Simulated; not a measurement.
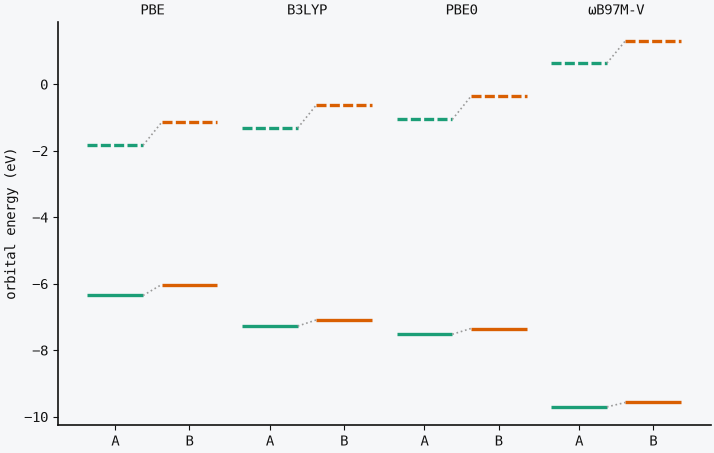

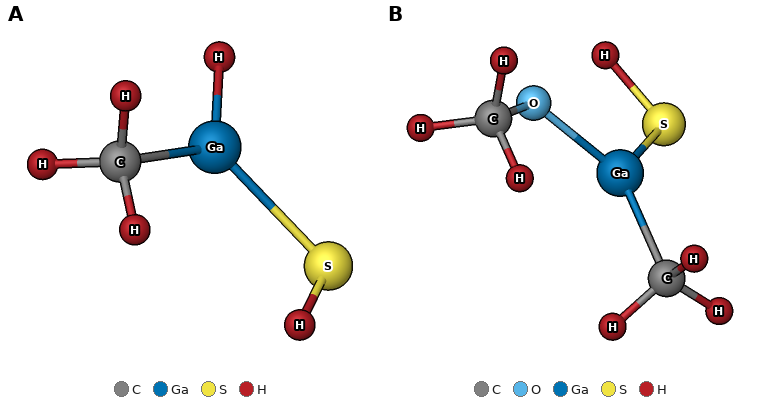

One change: A, CH₅GaS (SMILES [CH3][GaH][SH]), becomes B, C₂H₇GaOS (SMILES C[O][Ga]([CH3])[SH]). H on Ga is replaced by CH₃O (bound through O). HOMO (solid) and LUMO (dashed) computed in def2-TZVPP at PBE0-D4/def2-TZVP geometries, both minima by their frequencies, gas phase. Empty levels above zero depend strongly on the basis.

> What does the change do to HOMO and LUMO?

PBE: the HOMO rises by 0.33 eV, the LUMO rises by 0.69 eV, and the separation goes from 4.52 to 4.88 eV. B3LYP: the HOMO rises by 0.18 eV, the LUMO rises by 0.69 eV, and the separation goes from 5.96 to 6.47 eV. PBE0: the HOMO rises by 0.17 eV, the LUMO rises by 0.69 eV, and the separation goes from 6.46 to 6.98 eV. ωB97M-V: the HOMO rises by 0.13 eV, the LUMO rises by 0.67 eV, and the separation goes from 10.34 to 10.88 eV.

> Do the functionals agree on the effect?

They agree on the direction for both levels; the HOMO shift lies between 0.13 and 0.33 eV and the LUMO shift between 0.67 and 0.69 eV, while the separations themselves differ by up to 6.0 eV between functionals.

Known limits of this run: one conformer of each flexible molecule.
